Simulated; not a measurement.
# YbSn: a line through a two-coordinate scan

Aim: follow the energy of YbSn (P4/mmm, No. 123; 2 atoms in the cell) along one coordinate, amplitude of mode 6 (133 cm⁻¹), with the other held at normal strain along z = 2.33 %.

Method: DFT PBEsol, scalar-relativistic, plane waves, PAW.

12 further runs of the same task are left out: 12 set aside as unsound or not needed.

## (1) The system as given

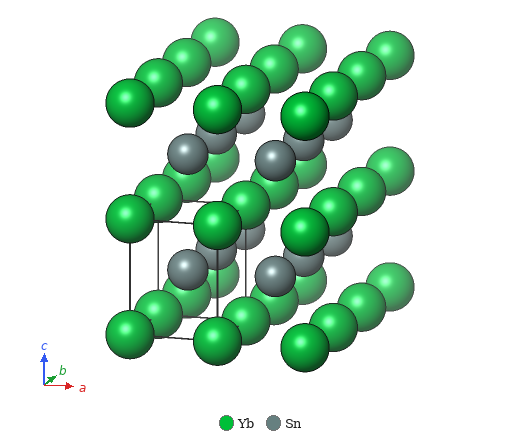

Start, viewed slightly off an axis; ytterbium green, tin teal. 2×3×2 cells are drawn. Atoms on the faces are drawn again on the opposite ones.

Coordinates:

```
CELL_PARAMETERS angstrom
3.39880 0.00000 0.00000
0.00000 3.39880 0.00000
0.00000 0.00000 4.39898
ATOMIC_POSITIONS crystal
Yb 0.00000 0.00000 0.00000
Sn 0.50000 0.50000 0.50000
```

It is the result of an earlier relaxation at this level (volume 25.41 Å³/atom; gap on the mesh: none (metal)).

## (2) The scan

The energy is mapped over a normal mode and a strain (zone-centre modes of the cell shown) (x along [1 0 0], y along [0 1 0], z along [0 0 1] of the conventional cell).

First coordinate, amplitude of mode 6 (133 cm⁻¹), largest displacement in the unstrained cell: 11 values from −0.096 Å. Second coordinate, normal strain along z: 7 values from −7.00 %.

Nothing else is relaxed (the pattern is fixed in fractional coordinates). Energies count from the relaxed high-symmetry cell. Points are written as (first, second).

The modes come from a phonon run on the reference cell, made beforehand.

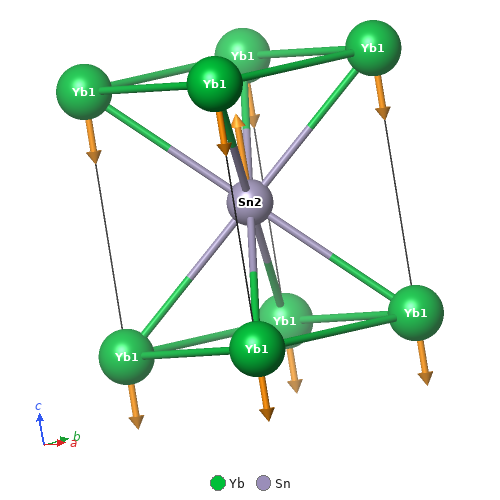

The reference structure; orange arrows give the pattern of the mode.

The patterns, per unit of each coordinate (Å):

```
atom     x1     y1      z1
 Yb1  0.000  0.000  -0.686
 Sn2  0.000  0.000   1.000
```

## (3) Grid point (−0.096 Å, 2.33 %)

Contents of input.yaml:

```yaml
crystal:
  lattice:
    - [3.3987954699, 0.0, 0.0]
    - [0.0, 3.3987954699, 0.0]
    - [0.0, 0.0, 4.5014765757]
  atoms:
    - { symbol: Yb, position: [0.0, 0.0, 0.0149704953] }
    - { symbol: Sn, position: [0.5, 0.5, 0.4781767608] }
basis:
  ecutwfc: 420
kpoints:
  mp_grid: { grid: [14, 14, 10] }
hamiltonian:
  xc: pbesol
scf:
  occupations: { method: gaussian, width: 0.15 }
output:
  forces: true
  stress: true
  eigenvalues: true
```

On the command line:

```bash
$ dft run input.yaml --threads 2 --pin off --max-ram 5120MiB --backend cpu --events-out ev --progress --plain --runs-dir out
```

The log of the run:

```text
Warning: RAYON_NUM_THREADS=2 ignored (pool sized by the plan → 2); use --threads N
Engine: dft, x86_64-unknown-linux-gnu
Pseudopotentials: kind: paw
Pseudopotential: Yb, paw, valence charge 24, recommended cutoff 420 eV (normal), Yb.paw
Pseudopotential: Sn, paw, valence charge 14, recommended cutoff 420 eV (normal), Sn.paw
Functional definition: PBEsol
  exchange = pbesol_x
  correlation = pbesol_c
Crystal: 2 atoms, lattice volume = 52.000 Å³
Basis set: ecut = 420 eV, 1027 PW (Γ), exchange–correlation on 48×48×64 points (8 copies of the dense FFT grid, shifted against one another)
Bands: 23, of which v1, the nominal top of the filled ones, is band 19 counted from 1 (18 counted from 0)
Symmetry: 8 space group operations
Space group: P4mm (ITA 99), of the structure as read, at distance tolerance 3.7e-5 Å
k-points: 216 of 1960 (time reversal used)
Non-local potential: Yb, projectors of the file, l = 0: 3, l = 1: 2, l = 2: 2, l = 3: 3
Non-local potential: Sn, projectors of the file, l = 0: 2, l = 1: 2, l = 2: 2, l = 3: 2
PAW form: soft (Blöchl's): semilocal exchange-correlation on the pseudo side does not see the compensation charge
PAW frozen core: Yb, regenerated for the run's functional, and the local potential with it (the file was generated under x = pbe(κ = 0.804, μ = 0.2195149727645171), c = pbe(β = 0.06672455060314922))
PAW frozen core: Sn, regenerated for the run's functional, and the local potential with it (the file was generated under x = pbe(κ = 0.804, μ = 0.2195149727645171), c = pbe(β = 0.06672455060314922))
PAW one-centre angular grid: Yb, 590 points (default); XC on 64 Gauss nodes
PAW one-centre angular grid: Sn, 590 points (default); XC on 64 Gauss nodes
Initial density: superposition of atomic densities (neutral atoms: chi_scale 0, normalization atom), corrected by the library's trained network
Initial wavefunctions: pseudopotential atomic-orbital guess
Functional: x = pbesol(κ = 0.804, μ = 0.12345679012345678), c = pbesol(β = 0.046)
SCF iter   1: F=—  HF=-19627.615444 eV  |F-HF|=—  |Δ(HF+E_count)|=         —  Δρ=5.29e-3  dr2=1.22e-2  ethr=1.77e-3  ⟨swp⟩=5.7  Hψ=21973  notcnv=0
preconditioner: auto → Kerker (q_TF=auto, 2.589 Å⁻¹)  [metal: Δε(μ)=0.017 eV  Ē_g=13.234 eV  σ=0.150 eV  W_gap=0.06  n_scr=14 (ndim 8)  ℏωp=30.9 eV  f_vac=0.000  D(μ)=1.23/eV (n_scr^D=6)]
SCF iter   2: F=—  HF=-19627.611629 eV  |F-HF|=—  |Δ(HF+E_count)|=   3.82e-3  Δρ=2.33e-3  dr2=2.93e-3  ethr=3.21e-5  ⟨swp⟩=2.1  Hψ=10129  notcnv=0
SCF iter   3: F=—  HF=-19627.610908 eV  |F-HF|=—  |Δ(HF+E_count)|=   7.21e-4  Δρ=8.36e-4  dr2=6.06e-4  ethr=7.72e-6  ⟨swp⟩=2.5  Hψ=7540  notcnv=0
SCF iter   4: F=—  HF=-19627.610848 eV  |F-HF|=—  |Δ(HF+E_count)|=   5.99e-5  Δρ=2.22e-4  dr2=6.09e-5  ethr=1.59e-6  ⟨swp⟩=2.1  Hψ=7275  notcnv=0
SCF iter   5: F=—  HF=-19627.610844 eV  |F-HF|=—  |Δ(HF+E_count)|=   4.00e-6  Δρ=8.60e-5  dr2=4.98e-6  ethr=1.60e-7  ⟨swp⟩=2.3  Hψ=7858  notcnv=0
SCF iter   6: F=—  HF=-19627.610843 eV  |F-HF|=—  |Δ(HF+E_count)|=   3.32e-7  Δρ=2.62e-5  dr2=4.89e-7  ethr=1.31e-8  ⟨swp⟩=2.0  Hψ=9084  notcnv=0
SCF iter   7: F=-19627.610843 eV  HF=-19627.610843 eV  |F-HF|=5.71e-8  |Δ(HF+E_count)|=   2.28e-7  Δρ=1.07e-5  dr2=7.81e-8  ethr=2.63e-10  ⟨swp⟩=8.1  Hψ=30697  notcnv=0
SCF 1 converged in 7 iterations: F = -19627.610843 eV  dr2 = 7.81e-8
SCF converged after 7 iterations
Free energy (F): -19627.610843 eV
Harris-Foulkes:  -19627.610843 eV  (|F-HF|=5.71e-8)
Internal energy: -19627.595782 eV  (E = F + TS)
E sigma→0 (E₀):  -19627.603313 eV
Entropy (-TS):   -0.015061 eV (-7.530 meV/atom)
Fermi energy:    13.222177 eV
--- Per-component energies (eV) ---
  E_band       = 15.372098
  E_kinetic    = 546.999134
  E_local      = -6715.361473  (includes V_loc(G=0)·N_el)
  E_nonlocal   = 520.186111
  E_hartree    = 3102.315332
  E_xc         = -543.366308
  E_vxc        = -302.530854  (∫ρ·V_xc dr)
  E_paw        = -11300.757358  (= ΣΔE_a)
  E_vpaw       = -238.541745  (= ΣTr[D̂ρ^β])
  E_aug_tail   = 0.000002  (compensation charges beyond the density's cutoff)
  E_ewald      = -5239.025256
  E_core_change = 1.414034  (= ΣΔE_core)
  E_smearing   = -0.015061  (= −TS)
  E_closure    = -0.000000  (closes the sum)
  Σ components = -19627.610843   (vs F -19627.610843, Δ=0.00e0)
--- Forces (eV/Å), atoms counted from 1 ---
  atom   1  Yb    -0.00000000     0.00000000    -0.68923767
  atom   2  Sn    -0.00000000     0.00000000     0.68927492
  max |Σ_I F_I| component: 3.73e-5 eV/Å
--- Stress (GPa, compression-positive) ---
       -0.052970       0.000000      -0.000000
        0.000000      -0.052970       0.000000
       -0.000000       0.000000      -2.143784
  P = ⅓ Tr σ = -0.7499 GPa (-7.499 kbar)
--- Band table (eV; the first three rows and the last of 216) ---
  k-point 0: bands = ["-38.3241", "-10.6941", "-10.5213", "-10.5213", "-7.9517", "-7.8170", "-7.8067", "-7.7837", "-7.7837", "3.5322", "11.8784", "12.4775", "12.7063", "12.7500", "12.7500", "12.7872", "12.7872", "12.7873", "13.1967", "13.8490", "16.8216", "16.8216", "18.2785"]
  k-point 1: bands = ["-38.3241", "-10.6981", "-10.5218", "-10.5218", "-7.9516", "-7.8170", "-7.8058", "-7.7828", "-7.7828", "3.6105", "11.0915", "12.6930", "12.7048", "12.7509", "12.7509", "12.7874", "12.7904", "12.7904", "13.7098", "13.8670", "16.5268", "16.5268", "18.6877"]
  k-point 2: bands = ["-38.3240", "-10.7086", "-10.5230", "-10.5230", "-7.9515", "-7.8170", "-7.8035", "-7.7803", "-7.7803", "3.8335", "10.0168", "12.7009", "12.7370", "12.7531", "12.7531", "12.7875", "12.7999", "12.7999", "13.9150", "14.5824", "16.0452", "16.0452", "19.4725"]
  k-point 215: bands = ["-38.2874", "-10.9041", "-10.9041", "-10.6323", "-7.8852", "-7.8058", "-7.8058", "-7.7369", "-7.7186", "8.5762", "10.3883", "10.3883", "10.8465", "12.7446", "12.7446", "12.7986", "12.7986", "12.8066", "12.8353", "12.8627", "16.4231", "17.2403", "17.2403"]
```

It took 8.7 s on 2 threads of Intel Xeon at 2.60GHz (Ice Lake), shared host; peak memory 0.57 GiB.

On the map this point reads 68 meV.

## (4) Grid point (−0.077 Å, 2.33 %)

Edit input.yaml of step 3 so:

```diff
@@ -6,4 +6,4 @@
   atoms:
-    - { symbol: Yb, position: [0.0, 0.0, 0.0149704953] }
-    - { symbol: Sn, position: [0.5, 0.5, 0.4781767608] }
+    - { symbol: Yb, position: [0.0, 0.0, 0.0119763962] }
+    - { symbol: Sn, position: [0.5, 0.5, 0.4825414087] }
 basis:
```

On the command line:

```bash
$ dft run input.yaml --threads 2 --pin off --max-ram 5120MiB --backend cpu --events-out ev --progress --plain --runs-dir out
```

The log of the run:

```text
[... 32 lines left out ...]
SCF 1 converged in 7 iterations: F = -19627.631451 eV  dr2 = 7.36e-8
SCF converged after 7 iterations
Free energy (F): -19627.631451 eV
Harris-Foulkes:  -19627.631451 eV  (|F-HF|=5.69e-8)
Internal energy: -19627.616254 eV  (E = F + TS)
E sigma→0 (E₀):  -19627.623853 eV
Entropy (-TS):   -0.015197 eV (-7.598 meV/atom)
Fermi energy:    13.220330 eV
--- Per-component energies (eV) ---
  E_band       = 15.474916
  E_kinetic    = 546.864598
  E_local      = -6708.364091  (includes V_loc(G=0)·N_el)
  E_nonlocal   = 520.230528
  E_hartree    = 3098.895975
  E_xc         = -543.315979
  E_vxc        = -302.465725  (∫ρ·V_xc dr)
  E_paw        = -11300.783734  (= ΣΔE_a)
  E_vpaw       = -238.574013  (= ΣTr[D̂ρ^β])
  E_aug_tail   = 0.000002  (compensation charges beyond the density's cutoff)
  E_ewald      = -5242.557588
  E_core_change = 1.414034  (= ΣΔE_core)
  E_smearing   = -0.015197  (= −TS)
  E_closure    = -0.000000  (closes the sum)
  Σ components = -19627.631451   (vs F -19627.631451, Δ=0.00e0)
--- Forces (eV/Å), atoms counted from 1 ---
  atom   1  Yb    -0.00000000     0.00000000    -0.55439223
  atom   2  Sn    -0.00000000     0.00000000     0.55442233
  max |Σ_I F_I| component: 3.01e-5 eV/Å
--- Stress (GPa, compression-positive) ---
       -0.311764       0.000000      -0.000000
        0.000000      -0.311764       0.000000
       -0.000000       0.000000      -2.256658
  P = ⅓ Tr σ = -0.9601 GPa (-9.601 kbar)
--- Band table (eV; the first three rows and the last of 216) ---
  k-point 0: bands = ["-38.3232", "-10.6911", "-10.5195", "-10.5195", "-7.9489", "-7.8137", "-7.8028", "-7.7803", "-7.7803", "3.5343", "11.9391", "12.4394", "12.7090", "12.7529", "12.7529", "12.7896", "12.7896", "12.7897", "13.1666", "13.8575", "16.8596", "16.8596", "18.2388"]
  k-point 1: bands = ["-38.3232", "-10.6951", "-10.5199", "-10.5199", "-7.9488", "-7.8137", "-7.8019", "-7.7793", "-7.7793", "3.6128", "11.1072", "12.6941", "12.7074", "12.7538", "12.7538", "12.7897", "12.7929", "12.7929", "13.6854", "13.8756", "16.5511", "16.5511", "18.6682"]
  k-point 2: bands = ["-38.3231", "-10.7056", "-10.5212", "-10.5212", "-7.9487", "-7.8137", "-7.7995", "-7.7768", "-7.7768", "3.8368", "10.0207", "12.7036", "12.7399", "12.7560", "12.7560", "12.7898", "12.8025", "12.8025", "13.9238", "14.5673", "16.0589", "16.0589", "19.4821"]
  k-point 215: bands = ["-38.2866", "-10.9015", "-10.9015", "-10.6291", "-7.8828", "-7.8027", "-7.8027", "-7.7343", "-7.7146", "8.6053", "10.3921", "10.3921", "10.8252", "12.7472", "12.7472", "12.8008", "12.8008", "12.8093", "12.8374", "12.8645", "16.4218", "17.2463", "17.2463"]
```

It took 9.4 s on 2 threads of Intel Xeon at 2.60GHz (Ice Lake), shared host; peak memory 0.56 GiB.

On the map this point reads 47 meV.

## (5) Changing settings: xc lda, dr2_threshold 1.0e-11, ecutwfc left out

Edit input.yaml of step 4 so:

```diff
@@ -8,4 +8,2 @@
     - { symbol: Sn, position: [0.5, 0.5, 0.4825414087] }
-basis:
-  ecutwfc: 420
 kpoints:
@@ -13,8 +11,9 @@
 hamiltonian:
-  xc: pbesol
+  xc: lda
 scf:
   occupations: { method: gaussian, width: 0.15 }
+  convergence: { dr2_threshold: 1.0e-11 }
 output:
   forces: true
+  eigenvalues: true
   stress: true
-  eigenvalues: true
```

On the command line:

```bash
$ dft run input.yaml --threads 2 --pin off --max-ram 5120MiB --backend cpu --events-out ev --progress --plain --runs-dir out
```

The log of the run:

```text
Warning: RAYON_NUM_THREADS=2 ignored (pool sized by the plan → 2); use --threads N
[... 4 set-up lines as earlier in the session ...]
Functional definition: SPW92
  exchange = slater_x
  correlation = pw_c
Crystal: 2 atoms, lattice volume = 52.000 Å³
Basis set: ecut = 420 eV, 1027 PW (Γ)
Bands: 23, of which v1, the nominal top of the filled ones, is band 19 counted from 1 (18 counted from 0)
[... 2 set-up lines as earlier in the session ...]
k-points: 216 of 1960 (time reversal used)
[... 9 set-up lines as earlier in the session ...]
Functional: x = slater, c = lda
SCF iter   1: F=—  HF=-19441.601431 eV  |F-HF|=—  |Δ(HF+E_count)|=         —  Δρ=1.37e-2  dr2=7.57e-2  ethr=1.77e-3  ⟨swp⟩=5.7  Hψ=21661  notcnv=0
preconditioner: auto → Kerker (q_TF=auto, 2.589 Å⁻¹)  [metal: Δε(μ)=0.008 eV  Ē_g=13.260 eV  σ=0.150 eV  W_gap=0.03  n_scr=14 (ndim 8)  ℏωp=30.9 eV  f_vac=0.000  D(μ)=1.06/eV (n_scr^D=6)]
SCF iter   2: F=—  HF=-19441.589257 eV  |F-HF|=—  |Δ(HF+E_count)|=   1.22e-2  Δρ=4.45e-3  dr2=7.96e-3  ethr=1.99e-4  ⟨swp⟩=2.2  Hψ=10692  notcnv=0
SCF iter   3: F=—  HF=-19441.588237 eV  |F-HF|=—  |Δ(HF+E_count)|=   1.02e-3  Δρ=1.77e-3  dr2=1.82e-3  ethr=2.10e-5  ⟨swp⟩=1.2  Hψ=5284  notcnv=0
SCF iter   4: F=—  HF=-19441.587828 eV  |F-HF|=—  |Δ(HF+E_count)|=   4.09e-4  Δρ=3.53e-4  dr2=1.22e-4  ethr=4.79e-6  ⟨swp⟩=2.3  Hψ=7711  notcnv=0
SCF iter   5: F=—  HF=-19441.587847 eV  |F-HF|=—  |Δ(HF+E_count)|=   1.92e-5  Δρ=2.49e-4  dr2=2.51e-5  ethr=3.22e-7  ⟨swp⟩=2.4  Hψ=8769  notcnv=0
SCF iter   6: F=—  HF=-19441.587848 eV  |F-HF|=—  |Δ(HF+E_count)|=   5.87e-7  Δρ=6.88e-5  dr2=1.84e-6  ethr=6.61e-8  ⟨swp⟩=2.2  Hψ=8405  notcnv=0
SCF iter   7: F=—  HF=-19441.587845 eV  |F-HF|=—  |Δ(HF+E_count)|=   2.74e-6  Δρ=2.43e-5  dr2=3.26e-7  ethr=4.85e-9  ⟨swp⟩=2.2  Hψ=8689  notcnv=0
SCF iter   8: F=—  HF=-19441.587845 eV  |F-HF|=—  |Δ(HF+E_count)|=   3.42e-8  Δρ=9.71e-6  dr2=3.99e-8  ethr=8.57e-10  ⟨swp⟩=2.2  Hψ=8777  notcnv=0
SCF iter   9: F=—  HF=-19441.587845 eV  |F-HF|=—  |Δ(HF+E_count)|=  7.46e-10  Δρ=1.61e-6  dr2=1.54e-9  ethr=1.05e-10  ⟨swp⟩=2.0  Hψ=8140  notcnv=0
SCF iter  10: F=—  HF=-19441.587845 eV  |F-HF|=—  |Δ(HF+E_count)|=  3.97e-10  Δρ=4.38e-7  dr2=1.53e-10  ethr=4.06e-12  ⟨swp⟩=2.1  Hψ=8722  notcnv=0
SCF iter  11: F=—  HF=-19441.587845 eV  |F-HF|=—  |Δ(HF+E_count)|=  1.82e-11  Δρ=1.36e-7  dr2=1.37e-11  ethr=1.00e-12  ⟨swp⟩=1.5  Hψ=5590  notcnv=0
SCF iter  12: F=-19441.587845 eV  HF=-19441.587845 eV  |F-HF|=0.00e0  |Δ(HF+E_count)|=    0.00e0  Δρ=6.10e-8  dr2=1.63e-12  ethr=1.00e-12  ⟨swp⟩=7.3  Hψ=29112  notcnv=0
SCF 1 converged in 12 iterations: F = -19441.587845 eV  dr2 = 1.63e-12
SCF converged after 12 iterations
Free energy (F): -19441.587845 eV
Harris-Foulkes:  -19441.587845 eV  (|F-HF|=0.00e0)
Internal energy: -19441.573073 eV  (E = F + TS)
E sigma→0 (E₀):  -19441.580459 eV
Entropy (-TS):   -0.014772 eV (-7.386 meV/atom)
Fermi energy:    13.018278 eV
--- Per-component energies (eV) ---
  E_band       = 8.173818
  E_kinetic    = 547.464925
  E_local      = -6720.648127  (includes V_loc(G=0)·N_el)
  E_nonlocal   = 528.394457
  E_hartree    = 3100.127174
  E_xc         = -542.766016
  E_vxc        = -304.073240  (∫ρ·V_xc dr)
  E_paw        = -11114.196564  (= ΣΔE_a)
  E_vpaw       = -243.218517  (= ΣTr[D̂ρ^β])
  E_aug_tail   = 0.000002  (compensation charges beyond the density's cutoff)
  E_ewald      = -5242.557588
  E_core_change = 2.608664  (= ΣΔE_core)
  E_smearing   = -0.014772  (= −TS)
  E_closure    = -0.000000  (closes the sum)
  Σ components = -19441.587845   (vs F -19441.587845, Δ=0.00e0)
--- Forces (eV/Å), atoms counted from 1 ---
  atom   1  Yb    -0.00000000     0.00000000    -0.50000462
  atom   2  Sn    -0.00000000     0.00000000     0.50000419
  max |Σ_I F_I| component: 4.22e-7 eV/Å
--- Stress (GPa, compression-positive) ---
       -2.478888       0.000000      -0.000000
        0.000000      -2.478888       0.000000
       -0.000000       0.000000      -4.607461
  P = ⅓ Tr σ = -3.1884 GPa (-31.884 kbar)
--- Band table (eV; the first three rows and the last of 216) ---
  k-point 0: bands = ["-38.5144", "-10.8871", "-10.7142", "-10.7142", "-8.1102", "-7.9740", "-7.9646", "-7.9413", "-7.9413", "3.3289", "11.7623", "12.2470", "12.4960", "12.5372", "12.5372", "12.5724", "12.5767", "12.5767", "12.9734", "13.6346", "16.6429", "16.6429", "17.9871"]
  k-point 1: bands = ["-38.5144", "-10.8911", "-10.7147", "-10.7147", "-8.1102", "-7.9739", "-7.9637", "-7.9404", "-7.9404", "3.4071", "10.9337", "12.4844", "12.4946", "12.5382", "12.5382", "12.5725", "12.5798", "12.5798", "13.5018", "13.6517", "16.3287", "16.3287", "18.3922"]
  k-point 2: bands = ["-38.5143", "-10.9016", "-10.7159", "-10.7159", "-8.1100", "-7.9739", "-7.9614", "-7.9379", "-7.9379", "3.6298", "9.8488", "12.4909", "12.5264", "12.5407", "12.5407", "12.5726", "12.5890", "12.5890", "13.6972", "14.3729", "15.8327", "15.8327", "19.1849"]
  k-point 215: bands = ["-38.4775", "-11.0988", "-11.0988", "-10.8247", "-8.0431", "-7.9638", "-7.9638", "-7.8950", "-7.8762", "8.3082", "10.2213", "10.2213", "10.6542", "12.5300", "12.5300", "12.5886", "12.5886", "12.5953", "12.6237", "12.6440", "16.3494", "17.1345", "17.1345"]
```

Wall time 11 s (2 threads of Intel Xeon at 2.60GHz (Ice Lake), shared host); peak memory 0.55 GiB.

```
    run     ending   energy change  pressure (GPa)  gap (eV)  force (eV/Å)  cycles   time
 step 4  converged               -            -1.0      0.00          0.55       7  9.4 s
variant  converged  not comparable            -3.2      0.00          0.50      12   11 s
```

A change of functional puts the total energy on another scale; the pressure goes from -1.0 to -3.2 GPa and the largest force goes from 0.55 to 0.50 eV/Å. At this fixed cell a lower pressure means that this functional prefers a smaller volume than the reference.

[end of part 1 of 2]
